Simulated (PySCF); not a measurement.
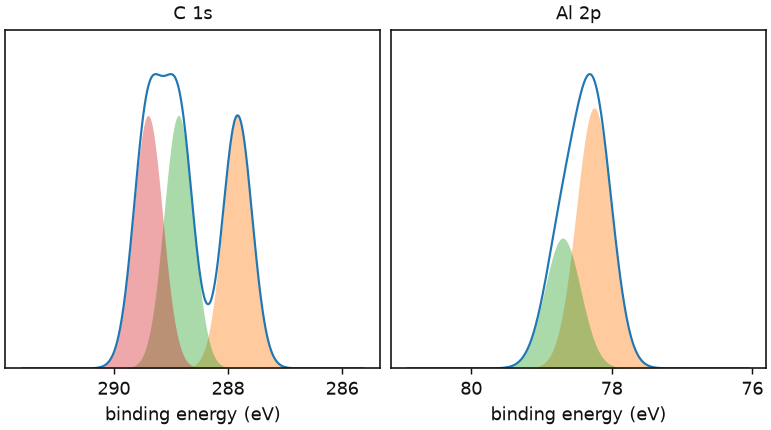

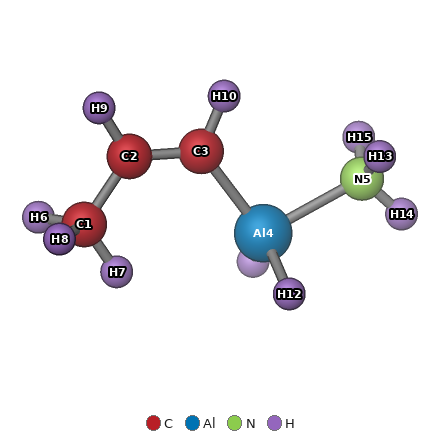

Simulated XPS of C₃H₁₀AlN, SMILES C/C=[CH]\[AlH2-][NH3+], singlet. Vertical core-electron binding energies by ΔSCF (PBE, pcX-2 on the ionised atom, pcseg-1 elsewhere, spin-free X2C; PySCF 2.14.0, at a PBE0-D3(BJ)/def2-SVP geometry (no frequency check)), gas phase, against the vacuum level. One atom of each kind was ionised; within a panel, areas follow the number of like atoms and 2j + 1 (2p levels are split by first-order spin-orbit coupling, an approximation), each panel is scaled alone, Gaussians of 0.6 eV full width. Only the regions named are shown. Lines closer than the width merge in the curve.

> Assign the components.

| level | atoms | binding energy (eV) |
| --- | --- | --- |
| C 1s | C1 | 289.4 |
| C 1s | C2 | 288.9 |
| C 1s | C3 | 287.8 |
| Al 2p1/2 | Al4 | 78.7 |
| Al 2p3/2 | Al4 | 78.2 |

> How large is the chemical shift across the C 1s region?

1.6 eV, from C3 at 287.8 eV to C1 at 289.4 eV.

Note: one conformer of a flexible molecule.

Timing: the PySCF run behind this (15 atoms in its input) took 22 s of wall time on one thread of Intel Xeon 6975P-C, with a peak memory of 0.63 GiB. The host was shared with other jobs.
